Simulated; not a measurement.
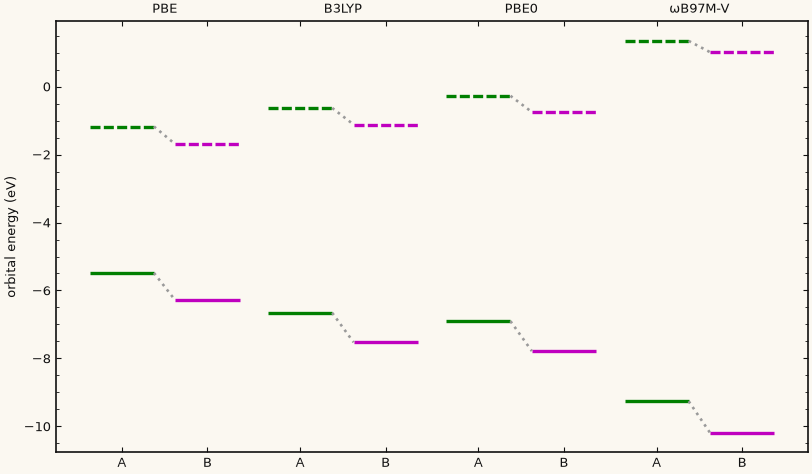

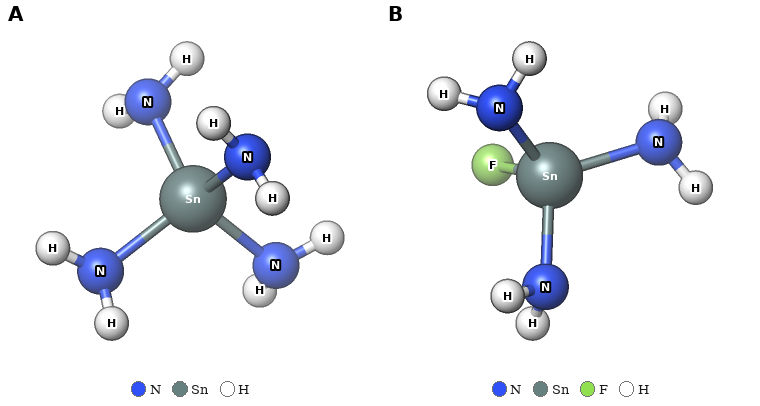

One change: A, SnN₄H₈ (SMILES [NH2][Sn]([NH2])([NH2])[NH2]), becomes B, SnN₃H₆F (SMILES [NH2][Sn]([NH2])([NH2])[F]). NH₂ on Sn is replaced by F. HOMO (solid) and LUMO (dashed) computed in def2-TZVPP at PBE0-D4/def2-TZVP geometries, both minima by their frequencies, gas phase. Empty levels above zero depend strongly on the basis.

> What does the change do to HOMO and LUMO?

PBE: the HOMO falls by 0.81 eV, the LUMO falls by 0.52 eV, and the separation goes from 4.31 to 4.60 eV. B3LYP: the HOMO falls by 0.87 eV, the LUMO falls by 0.49 eV, and the separation goes from 6.03 to 6.41 eV. PBE0: the HOMO falls by 0.88 eV, the LUMO falls by 0.48 eV, and the separation goes from 6.63 to 7.04 eV. ωB97M-V: the HOMO falls by 0.93 eV, the LUMO falls by 0.33 eV, and the separation goes from 10.60 to 11.20 eV.

> Do the functionals agree on the effect?

They agree on the direction for both levels; the HOMO shift lies between −0.93 and −0.81 eV and the LUMO shift between −0.52 and −0.33 eV, while the separations themselves differ by up to 6.6 eV between functionals.

Note: core potentials past krypton; spin-orbit coupling is left out, and with Sn it can shift these values.
